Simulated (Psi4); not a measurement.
BH₂O₂F: field calculation

- system: BH₂O₂F, SMILES OB(O)F
- method: MP2.5/aug-cc-pVDZ, RHF, in an applied electric field (Psi4 1.11)

The geometry comes from this level: PBE0-D4/def2-TZVP.

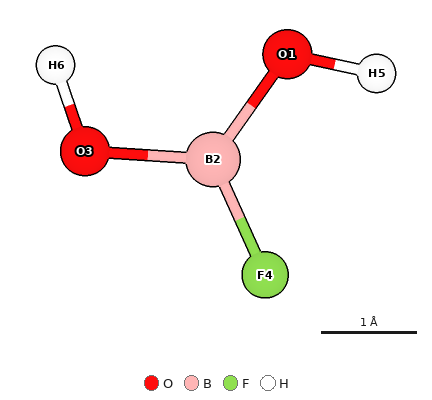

Fig. 1: The input geometry (ball-and-stick view, seen on its broad side; atoms are numbered from 1 in the order of the input). Bond lengths as drawn: B–F 1.33 Å, B–O 1.35 to 1.36 Å and H–O 0.96 Å.

**Summary**

| quantity | value |
| --- | --- |
| outcome | converged |
| total energy | −275.916478 hartree |
| SCF energy | −275.234253 hartree |
| MP2 energy | −275.914495 hartree |
| correlation energy | −0.682224 hartree |
| basis functions | 110 |
| HOMO of the SCF reference | −14.25 eV |
| LUMO of the SCF reference | 0.85 eV |
| hardware | 1 thread of Intel Xeon @ 2.50GHz (Skylake/Cascade Lake), 160 GiB of memory available, shared host |
| wall time | 19 s |
| peak memory | 1.4 GiB |

**Input (bfh2o2.dat)**
```
memory 1600 mb

molecule {
  0 1
  O     -0.477500     0.971000    -0.208400
  B     -0.023800    -0.307500    -0.106500
  O      0.989400    -0.635200     0.726100
  F     -0.573100    -1.280600    -0.833200
  H     -1.198900     1.066100    -0.834300
  H      1.326000     0.122200     1.210000
  symmetry c1
  no_reorient
  no_com
}

set scf_type df
set freeze_core true
set mp_type conv
set perturb_h true
set perturb_with dipole
set perturb_dipole [0.0, 0.0, 0.002]

energy('mp2.5/aug-cc-pVDZ')
```

Launch command:
```bash
psi4 -n 1 bfh2o2.dat bfh2o2.out
```

**The program's output**
```
Psi4 1.11 release

   => Loading Basis Set <=

    Name: AUG-CC-PVDZ
    Role: ORBITAL
    Keyword: BASIS

         ---------------------------------------------------------
                                   SCF
                              RHF Reference
                        1 Threads,   1525 MiB Core
         ---------------------------------------------------------

  ==> Geometry <==

    Molecular point group: c1
    Full point group: C1

    Geometry (in Angstrom), charge = 0, multiplicity = 1:

       Center              X                  Y                   Z               Mass
    ------------   -----------------  -----------------  -----------------  -----------------
         O           -0.477500000000     0.971000000000    -0.208400000000    15.994914619570
         B           -0.023800000000    -0.307500000000    -0.106500000000    11.009305360000
         O            0.989400000000    -0.635200000000     0.726100000000    15.994914619570
         F           -0.573100000000    -1.280600000000    -0.833200000000    18.998403162730
         H           -1.198900000000     1.066100000000    -0.834300000000     1.007825032230
         H            1.326000000000     0.122200000000     1.210000000000     1.007825032230

  Running in c1 symmetry.

  Rotational constants: A =      0.33508  B =      0.29077  C =      0.15569 [cm^-1]
  Rotational constants: A =  10045.30191  B =   8717.07469  C =   4667.42106 [MHz]
  Nuclear repulsion =  114.485272174846784

  Charge       = 0
  Multiplicity = 1
  Electrons    = 32
  Nalpha       = 16
  Nbeta        = 16

  ==> Algorithm <==

  SCF Algorithm Type is DF.
  DIIS enabled.
  MOM disabled.
  Fractional occupation disabled.
  Guess Type is SAD.
  Energy threshold   = 1.00e-08
  Density threshold  = 1.00e-08
  Integral threshold = 1.00e-12

  ==> Primary Basis <==

  Basis Set: AUG-CC-PVDZ
    Blend: AUG-CC-PVDZ
    Number of shells: 46
    Number of basis functions: 110
    Number of Cartesian functions: 118
    Spherical Harmonics?: true
    Max angular momentum: 2

   => Loading Basis Set <=

    Name: (AUG-CC-PVDZ AUX)
    Role: JKFIT
    Keyword: DF_BASIS_SCF

  ==> Integral Setup <==

  DFHelper Memory: AOs need 0.040 GiB; user supplied 1.118 GiB.
  SCF_SUBTYPE=INCORE selected. In-core MEM_DF algorithm will be used.
  Using in-core AOs.

  ==> MemDFJK: Density-Fitted J/K Matrices <==

    J tasked:                   Yes
    K tasked:                   Yes
    wK tasked:                   No
    Memory [MiB]:              1144
    Algorithm:                 Core
    Schwarz Cutoff:           1E-12
    Mask sparsity (%):       0.0000
    Fitting Condition:        1E-10

   => Auxiliary Basis Set <=

  Basis Set: (AUG-CC-PVDZ AUX)
    Blend: AUG-CC-PVDZ-JKFIT
    Number of shells: 136
    Number of basis functions: 408
    Number of Cartesian functions: 474
    Spherical Harmonics?: true
    Max angular momentum: 3

  Perturbing V by 0.002000 mu(z).
  Minimum eigenvalue in the overlap matrix is 2.3434904796E-04.
  Reciprocal condition number of the overlap matrix is 2.8500299910E-05.
    Using symmetric orthogonalization.

  ==> Pre-Iterations <==

  SCF Guess: Superposition of Atomic Densities via on-the-fly atomic UHF (no occupation information).

   -------------------------
    Irrep   Nso     Nmo
   -------------------------
     A        110     110
   -------------------------
    Total     110     110
   -------------------------

  ==> Iterations <==

                           Total Energy        Delta E     RMS |[F,P]|

   @DF-RHF iter SAD:  -274.04478082711091   -2.74045e+02   0.00000e+00
   @DF-RHF iter   1:  -275.07965185107844   -1.03487e+00   5.81267e-03 DIIS/ADIIS
   @DF-RHF iter   2:  -275.18666542327128   -1.07014e-01   3.41182e-03 DIIS/ADIIS
   @DF-RHF iter   3:  -275.23348888754481   -4.68235e-02   2.90522e-04 DIIS/ADIIS
   @DF-RHF iter   4:  -275.23420786953528   -7.18982e-04   7.58572e-05 DIIS
   @DF-RHF iter   5:  -275.23424768155172   -3.98120e-05   2.64930e-05 DIIS
   @DF-RHF iter   6:  -275.23425282872319   -5.14717e-06   7.38014e-06 DIIS
   @DF-RHF iter   7:  -275.23425339791464   -5.69191e-07   1.56317e-06 DIIS
   @DF-RHF iter   8:  -275.23425343343575   -3.55211e-08   4.30652e-07 DIIS
   @DF-RHF iter   9:  -275.23425343600064   -2.56489e-09   7.96517e-08 DIIS
   @DF-RHF iter  10:  -275.23425343609426   -9.36211e-11   2.14131e-08 DIIS
   @DF-RHF iter  11:  -275.23425343609847   -4.20641e-12   9.46821e-09 DIIS
  Energy and wave function converged.

  ==> Post-Iterations <==

    Orbital Energies [Eh]
    ---------------------

    Doubly Occupied:

       1A    -26.309060     2A    -20.597803     3A    -20.593573
       4A     -7.716284     5A     -1.620162     6A     -1.408032
       7A     -1.375200     8A     -0.812796     9A     -0.773053
      10A     -0.745127    11A     -0.686379    12A     -0.658743
      13A     -0.588796    14A     -0.583362    15A     -0.574493
      16A     -0.523597

    Virtual:

      17A      0.031337    18A      0.048985    19A      0.057133
      20A      0.062228    21A      0.082394    22A      0.094672
      23A      0.180241    24A      0.197275    25A      0.205844
      26A      0.207585    27A      0.224993    28A      0.235757
      29A      0.237765    30A      0.251812    31A      0.270962
      32A      0.281362    33A      0.291663    34A      0.294760
      35A      0.329019    36A      0.352971    37A      0.354908
      38A      0.385325    39A      0.432101    40A      0.457657
      41A      0.507168    42A      0.540281    43A      0.545821
      44A      0.555762    45A      0.573435    46A      0.588683
      47A      0.594639    48A      0.604026    49A      0.617077
      50A      0.651325    51A      0.670475    52A      0.712295
      53A      0.720815    54A      0.790919    55A      0.936129
      56A      0.964375    57A      0.976567    58A      1.011269
      59A      1.028977    60A      1.155389    61A      1.156389
      62A      1.207320    63A      1.230509    64A      1.321361
      65A      1.355245    66A      1.364737    67A      1.386251
      68A      1.462595    69A      1.463436    70A      1.554220
      71A      1.596105    72A      1.628838    73A      1.645134
      74A      1.673051    75A      1.674310    76A      1.733512
      77A      1.821139    78A      1.851273    79A      1.875231
      80A      1.971482    81A      1.977106    82A      2.114992
      83A      2.158689    84A      2.252621    85A      2.259081
      86A      2.341163    87A      2.510785    88A      2.559190
      89A      2.594531    90A      2.629720    91A      2.786275
      92A      2.989570    93A      3.009502    94A      3.180982
      95A      3.619761    96A      3.636289    97A      3.677724
      98A      3.693213    99A      3.701406   100A      3.728703
     101A      3.855347   102A      3.876096   103A      4.230734
     104A      4.241498   105A      4.283746   106A      4.934598
     107A      4.976847   108A      5.021442   109A      5.095982
     110A      5.134859

    Final Occupation by Irrep:
              A
    DOCC [    16 ]
    NA   [    16 ]
    NB   [    16 ]

  @DF-RHF Final Energy:  -275.23425343609847

   => Energetics <=

    Nuclear Repulsion Energy =            114.4852721748467843
    One-Electron Energy =                -608.3061263499312190
    Two-Electron Energy =                 218.5866007389859931
    Total Energy =                       -275.2342534360984700

Computation Completed

Properties will be evaluated at   0.000000,   0.000000,   0.000000 [a0]

Properties computed using the SCF density matrix

 Multipole Moments:

 ------------------------------------------------------------------------------------
     Multipole            Electronic (a.u.)      Nuclear  (a.u.)        Total (a.u.)
 ------------------------------------------------------------------------------------

 L = 1.  Multiply by 2.5417464519 to convert [e a0] to [Debye]
 Dipole X            :          1.8048150           -1.9929052           -0.1880902
 Dipole Y            :         18.1131436          -17.3631816            0.7499620
 Dipole Z            :          6.6174604           -6.6404976           -0.0230372
 Magnitude           :                                                    0.7735319

 ------------------------------------------------------------------------------------

	total time  =          2 seconds =       0.03 minutes
 MINTS: Wrapper to libmints.

   Calculation information:
      Number of threads:                 1
      Number of atoms:                   6
      Number of AO shells:              46
      Number of SO shells:              46
      Number of primitives:            114
      Number of atomic orbitals:       118
      Number of basis functions:       110

      Number of irreps:                  1
      Integral cutoff                 1.00e-12
      Number of functions per irrep: [ 110 ]

 OEINTS: Overlap, kinetic, potential, dipole, and quadrupole integrals
         stored in file 35.

      Computing two-electron integrals...done
      Computed 18486683 non-zero two-electron integrals.
        Stored in file 33.

  Module OCC Options:
  ----------------------------------------------------------------------------
  ACTIVE                        => (empty)
  BASIS_RELATIVISTIC            => (empty)
  BENCH                         => (empty)
  CACHELEVEL                    => (empty)
  CCL_ENERGY                    => (empty)
  CC_MAXITER                    => (empty)
  CC_TYPE                       => (empty)
  CEPA_OS_SCALE                 => (empty)
  CEPA_SOS_SCALE                => (empty)
  CEPA_SS_SCALE                 => (empty)
  CEPA_TYPE                     => (empty)
  CI_TYPE                       => (empty)
  CUBEPROP_BASIS_FUNCTIONS      => (empty)
  CUBEPROP_FILEPATH             => (empty)
  CUBEPROP_ISOCONTOUR_THRESHOLD => (empty)
  CUBEPROP_ORBITALS             => (empty)
  CUBEPROP_TASKS                => (empty)
  CUBIC_BASIS_TOLERANCE         => (empty)
  CUBIC_BLOCK_MAX_POINTS        => (empty)
  CUBIC_GRID_OVERAGE            => (empty)
  CUBIC_GRID_SPACING            => (empty)
  CUTOFF                        => (empty)
  DDX                           => (empty)
  DEBUG                         => (empty)
  DERTYPE                       => (empty)
  DF_BASIS_CC                   => (empty)
  DIE_IF_NOT_CONVERGED          => (empty)
  DIIS_MAX_VECS                 => (empty)
  DIIS_MIN_VECS                 => (empty)
  DKH_ORDER                     => (empty)
  DOCC                          => (empty)
  DO_DIIS                       => (empty)
  DO_LEVEL_SHIFT                => (empty)
  DO_SCS                        => (empty)
  DO_SOS                        => (empty)
  E3_SCALE                      => (empty)
  EA_POLES                      => (empty)
  EKT_EA                        => (empty)
  EKT_IP                        => (empty)
  EP_EA_POLES                   => (empty)
  EP_IP_POLES                   => (empty)
  EP_MAXITER                    => (empty)
  EXTERNAL_POTENTIAL_SYMMETRY   => (empty)
  E_CONVERGENCE                 => 1e-06           !
  FREEZE_CORE                   => TRUE            !
  FREEZE_CORE_POLICY            => (empty)
  FROZEN_DOCC                   => (empty)
  FROZEN_UOCC                   => (empty)
  INTEGRAL_PACKAGE              => (empty)
  IP_POLES                      => (empty)
  LEVEL_SHIFT                   => (empty)
  LITERAL_CFOUR                 => (empty)
  LS_THC_BASIS_TOLERANCE        => (empty)
  LS_THC_DF                     => (empty)
  LS_THC_PRUNING_SCHEME         => (empty)
  LS_THC_RADIAL_POINTS          => (empty)
  LS_THC_SPHERICAL_POINTS       => (empty)
  LS_THC_S_EPSILON              => (empty)
  LS_THC_WEIGHTS_TOLERANCE      => (empty)
  MAT_NUM_COLUMN_PRINT          => (empty)
  MAX_MOGRAD_CONVERGENCE        => (empty)
  MAX_RADIAL_MOMENT             => (empty)
  MBIS_D_CONVERGENCE            => (empty)
  MBIS_MAXITER                  => (empty)
  MBIS_PRUNING_SCHEME           => (empty)
  MBIS_RADIAL_POINTS            => (empty)
  MBIS_SPHERICAL_POINTS         => (empty)
  MOGRAD_DAMPING                => (empty)
  MOLDEN_WITH_VIRTUAL           => (empty)
  MO_MAXITER                    => (empty)
  MO_READ                       => (empty)
  MO_STEP_MAX                   => (empty)
  MO_WRITE                      => (empty)
  MP2_OS_SCALE                  => (empty)
  MP2_SOS_SCALE                 => (empty)
  MP2_SOS_SCALE2                => (empty)
  MP2_SS_SCALE                  => (empty)
  MP2_TYPE                      => (empty)
  MP_TYPE                       => CONV            !
  NAT_ORBS                      => (empty)
  NUM_FROZEN_DOCC               => (empty)
  NUM_FROZEN_UOCC               => (empty)
  NUM_GPUS                      => (empty)
  OCC_ORBS_PRINT                => (empty)
  OEPROP                        => (empty)
  OPT_METHOD                    => (empty)
  ORBITAL_OPTIMIZER_PACKAGE     => (empty)
  ORB_OPT                       => FALSE           !
  ORB_RESP_SOLVER               => (empty)
  ORTH_TYPE                     => (empty)
  OS_SCALE                      => (empty)
  PARENT_SYMMETRY               => (empty)
  PCG_BETA_TYPE                 => (empty)
  PCG_CONVERGENCE               => (empty)
  PCG_MAXITER                   => (empty)
  PCM                           => (empty)
  PE                            => (empty)
  PRINT                         => (empty)
  PRINT_NOONS                   => (empty)
  PROPERTIES                    => (empty)
  PROPERTIES_ORIGIN             => (empty)
  PUREAM                        => (empty)
  QC_MODULE                     => (empty)
  RAS1                          => (empty)
  RAS2                          => (empty)
  RAS3                          => (empty)
  RAS4                          => (empty)
  RELATIVISTIC                  => (empty)
  RELAXED                       => (empty)
  REMP_A                        => (empty)
  RESTRICTED_DOCC               => (empty)
  RESTRICTED_UOCC               => (empty)
  RMS_MOGRAD_CONVERGENCE        => (empty)
  R_CONVERGENCE                 => (empty)
  SCF_TYPE                      => DF              !
  SCREENING                     => (empty)
  SCS_TYPE                      => (empty)
  SOCC                          => (empty)
  SOS_TYPE                      => (empty)
  SPIN_SCALE_TYPE               => NONE            !
  SS_SCALE                      => (empty)
  SYMMETRIZE                    => (empty)
  TPDM_ABCD_TYPE                => (empty)
  WFN                           => (empty)
  WFN_TYPE                      => OMP2.5          !
  WRITER_FILE_LABEL             => (empty)
  ZORA_BASIS_TOLERANCE          => (empty)
  ZORA_NR_DEBUG                 => (empty)
  ZORA_PRUNING_SCHEME           => (empty)
  ZORA_RADIAL_POINTS            => (empty)
  ZORA_SPHERICAL_POINTS         => (empty)

 ==============================================================================
 ==============================================================================
 ==============================================================================

                             MP2.5

 ==============================================================================
 ==============================================================================
 ==============================================================================

	MO spaces per irreps...

	IRREP   FC    OCC   VIR  FV
	==============================
	   A     4    12    94    0
	==============================

	Computing MP2 energy using SCF MOs (Canonical MP2)...
	==============================================================================
	Nuclear Repulsion Energy (a.u.)    :   114.48527217484678
	SCF Energy (a.u.)                  :  -275.23425343609847
	REF Energy (a.u.)                  :  -275.23425343609847
	Alpha-Alpha Contribution (a.u.)    :    -0.09235046839418
	Alpha-Beta Contribution (a.u.)     :    -0.49554024771209
	Beta-Beta Contribution (a.u.)      :    -0.09235046839418
	Scaled_SS Correlation Energy (a.u.):    -0.06156697892946
	Scaled_OS Correlation Energy (a.u.):    -0.59464829725451
	SCS-MP2 Total Energy (a.u.)        :  -275.89046871228248
	SOS-MP2 Total Energy (a.u.)        :  -275.87845575812418
	SCSN-MP2 Total Energy (a.u.)       :  -275.55932708484602
	SCS-MP2-VDW Total Energy (a.u.)    :  -275.96089542156415
	SOS-PI-MP2 Total Energy (a.u.)     :  -275.92800978289540
	MP2 Correlation Energy (a.u.)      :    -0.68024118450046
	MP2 Total Energy (a.u.)            :  -275.91449462059893
	==============================================================================

	Computing MP2.5 energy using SCF MOs (Canonical MP2.5)...
	==============================================================================
	Nuclear Repulsion Energy (a.u.)    :   114.48527217484678
	SCF Energy (a.u.)                  :  -275.23425343609847
	REF Energy (a.u.)                  :  -275.23425343609847
	Alpha-Alpha Contribution (a.u.)    :    -0.08827760648012
	Alpha-Beta Contribution (a.u.)     :    -0.50566924149847
	Beta-Beta Contribution (a.u.)      :    -0.08827760648012
	0.5 Energy Correction (a.u.)       :    -0.00198326995826
	MP2.5 Correlation Energy (a.u.)    :    -0.68222445445872
	MP2.5 Total Energy (a.u.)          :  -275.91647789055719
	==============================================================================

	total time  =         12 seconds =       0.20 minutes

    Psi4 run time: 0:00:17.09
```

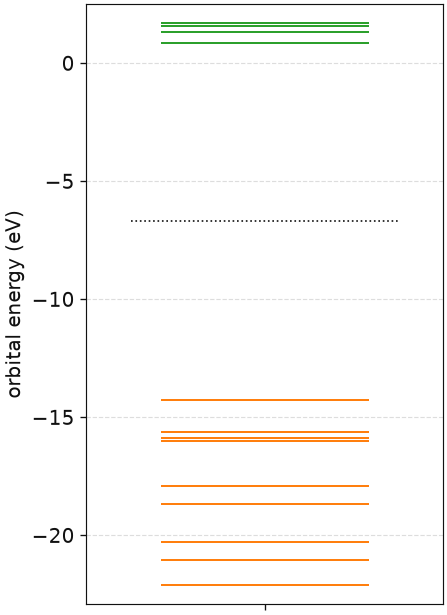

Fig. 2: Orbital energies near the frontier (SCF reference); the dotted line parts filled from empty levels, and levels within 0.02 eV of each other stand side by side. Highest filled −14.25 eV, lowest empty 0.85 eV, 15.10 eV apart.
